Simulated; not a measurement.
**BH$_{8}$OPSi$_{2}$: density, localisation and related maps**

The calculation's input:

```
crystal:
  periodic: [false, false, false]
  atoms:
    - { symbol: B, position_ang: [-1.2283, 1.3335, 0.949] }
    - { symbol: Si, position_ang: [-0.2103, 0.2095, -0.1831] }
    - { symbol: O, position_ang: [-1.1232, -0.1858, -1.6122] }
    - { symbol: Si, position_ang: [0.3609, -1.6393, 0.9426] }
    - { symbol: P, position_ang: [1.6639, 1.2401, -0.7569] }
    - { symbol: H, position_ang: [-1.5625, 1.0616, 2.0325] }
    - { symbol: H, position_ang: [-1.6104, 2.4261, 0.527] }
    - { symbol: H, position_ang: [-0.445, -0.7562, -2.1236] }
    - { symbol: H, position_ang: [1.1055, -2.5136, 0.1385] }
    - { symbol: H, position_ang: [1.0429, -1.2964, 2.1818] }
    - { symbol: H, position_ang: [-0.9682, -2.3361, 1.3423] }
    - { symbol: H, position_ang: [2.0431, 0.2658, -1.7223] }
    - { symbol: H, position_ang: [0.952, 2.1562, -1.7009] }
basis:
  gaussian: { orbitals: "6-31G" }
hamiltonian:
  xc: pbe0
relax:
  f_tol: 0.015
  max_steps: 40
output:
  orbitals: {}
```

Command:

```sh
dft run input.yaml --threads 1 --pin off --max-ram 2048MiB --backend cpu --events-out ev --progress --plain --runs-dir out
```

The fields are those of the relaxed geometry.

The calculation used RKS PBE0/6-31G.

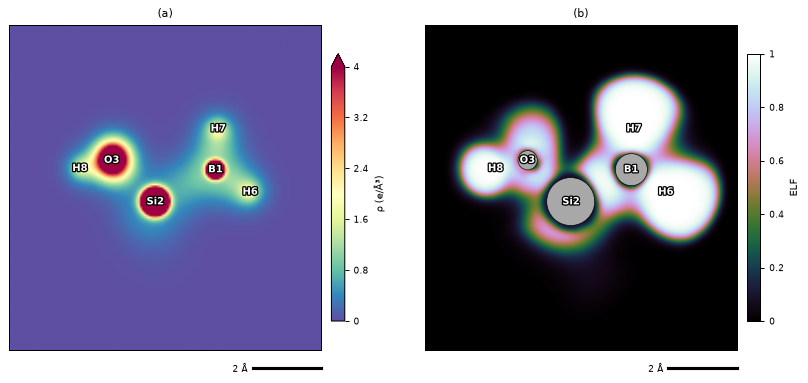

Figure 1. (a) electron density; (b) ELF on the plane of atoms Si2, B1 and H6. Grey discs cover the atomic cores in the ELF map.

**What does the map show?**

Atoms in the plane: B, Si, O and H. Si–O (1.75 Å): the density is about 0.79 e/Å³ at the midpoint; the ELF peaks at about 0.85 between the atoms, as expected for a polar covalent bond. Si–B (2.00 Å): ρ is about 0.73 e/Å³ halfway; the ELF peaks at about 1 between the atoms: a covalent bond. O–H (0.97 Å): ρ at the midpoint is about 3.4 e/Å³; the ELF climbs to about 1 towards the hydrogen, as it does in any bond to H; an ordinary covalent bond to hydrogen. B–H (1.19 Å): ρ is about 1.2 e/Å³ halfway; the ELF climbs to about 1 towards the hydrogen (a covalent bond by its length). The ELF also peaks beside O3, away from the bonds: lone-pair regions.

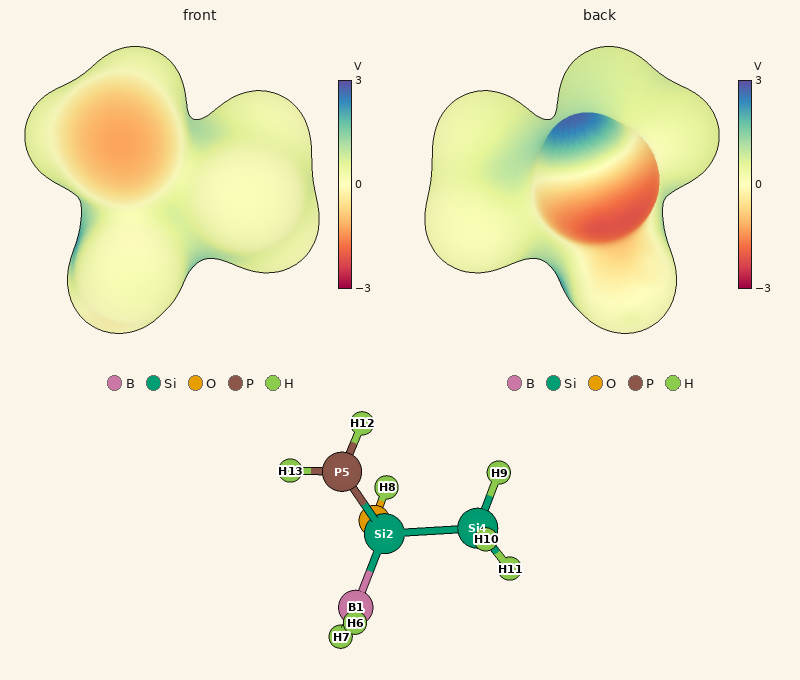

Figure 2. The electrostatic potential painted on the density surface at 0.002 e/bohr³, seen from the front and from behind; red is negative and blue positive. The bare structure is drawn below in the same view.

**Which sites attract a positive test charge, and which a negative one?**

A positive charge is drawn to the negative regions and a negative charge to the positive ones. The most negative region (about −2.1 V) lies over O3, the most positive (about +2.6 V) over H8. O3 is a likely acceptor of a hydrogen bond.

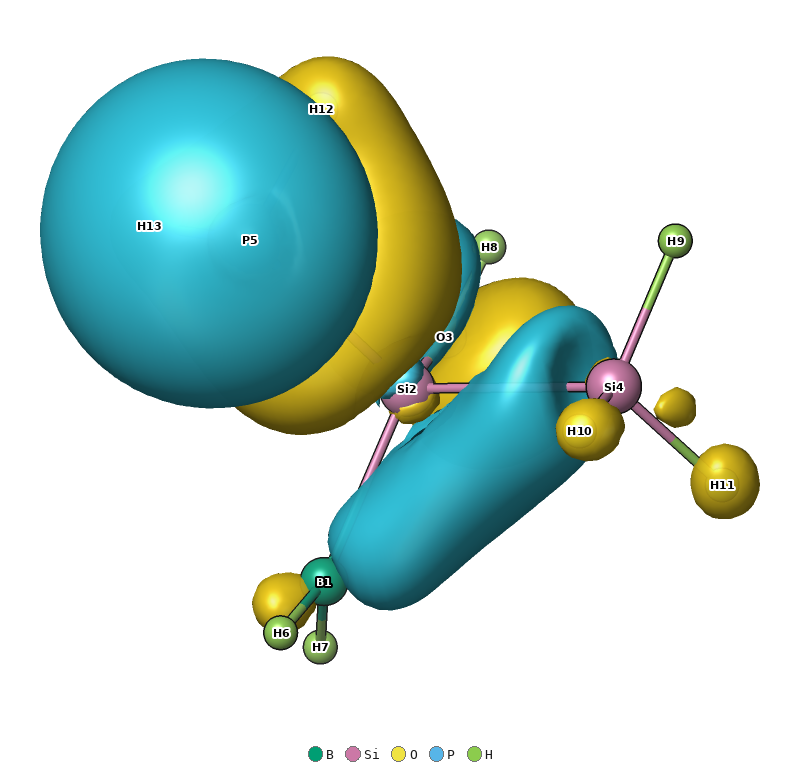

Figure 3. The HOMO at ±0.06 Å⁻³ᐟ² (yellow and cyan are the two phases), seen at an oblique angle.

**Where does this orbital lie, and at what energy?**

By Hirshfeld shares it lies mainly on P5 (about 60 %), O3 (about 15 %) and Si2 (about 10 %). Its energy is −7.14 eV.

The PBE0/6-31G relaxation behind this (13 atoms in its input) needed 3.6 min (wall time) on one thread of Intel Xeon at 2.5 GHz (Skylake/Cascade Lake), with a peak memory of 0.19 GiB. The host was shared, and the program was a development build.
